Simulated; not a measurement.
# C₃H₉InO: single-point calculation

- system: C₃H₉InO, multiplicity 2
- method: UKS r2SCANh/def2-mTZVPP

The geometry comes from this level: r2SCAN-D4/def2-SVP.

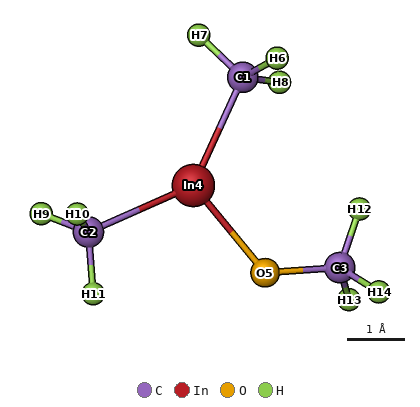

Fig. 1: The input geometry (ball-and-stick view, seen at a tilt; atoms are numbered from 1 in the order of the input). Sticks mark near contacts. Bond lengths as drawn: C–H 1.10 to 1.11 Å, C–In 2.15 to 2.16 Å, C–O 1.39 Å and In–O 2.02 Å.

### Input
```yaml
crystal:
  periodic: [false, false, false]
  atoms:
    - {symbol: C, position_ang: [2.107915, -0.006367, -0.310993]}
    - {symbol: C, position_ang: [-1.141631, 2.405669, -0.405720]}
    - {symbol: C, position_ang: [-0.855045, -2.181967, 0.641789]}
    - {symbol: In, position_ang: [0.046015, 0.627980, -0.164472]}
    - {symbol: O, position_ang: [-1.212988, -0.864823, 0.364542]}
    - {symbol: H, position_ang: [2.554150, -0.035869, 0.695277]}
    - {symbol: H, position_ang: [2.685712, 0.691187, -0.934093]}
    - {symbol: H, position_ang: [2.159854, -1.015985, -0.744991]}
    - {symbol: H, position_ang: [-0.983751, 2.856207, -1.396671]}
    - {symbol: H, position_ang: [-0.879381, 3.149380, 0.361745]}
    - {symbol: H, position_ang: [-2.198362, 2.124304, -0.292004]}
    - {symbol: H, position_ang: [0.235213, -2.389846, 0.552209]}
    - {symbol: H, position_ang: [-1.369967, -2.890676, -0.040240]}
    - {symbol: H, position_ang: [-1.147733, -2.469194, 1.673613]}
basis:
  gaussian: {orbitals: def2-mTZVPP}
magnetization: {spin_polarized: true, initial_magnetization: 1}
hamiltonian: {xc: {name: r2SCANh}}
scf: {omitted_lower_state_checks: [starts]}
output: {forces: true}
```

Machine: 4 threads of Arm Neoverse V2, 23 GiB of memory available, shared host.

Launch command:
```bash
dft run in.yaml --threads 4 --pin off --events-out ev --progress --plain --max-ram 4787MiB
```

### Output
```
Error: a molecule whose nuclei and cores have a total charge of 56 cannot have a net charge of 0 together with 1 unpaired electrons
```

### What the run reported

- outcome: refused by the program

### Diagnosis

A setting was made wrong on purpose: the charge and multiplicity don't fit the number of electrons. The program refused the input: “a molecule whose nuclei and cores have a total charge of 56 cannot have a net charge of 0 together with 1 unpaired electrons”

The run behind this (14 atoms in its input) lasted 0.05 s of wall time on 4 threads of Arm Neoverse V2. The machine was shared, so the time is rough. The program was a development build.
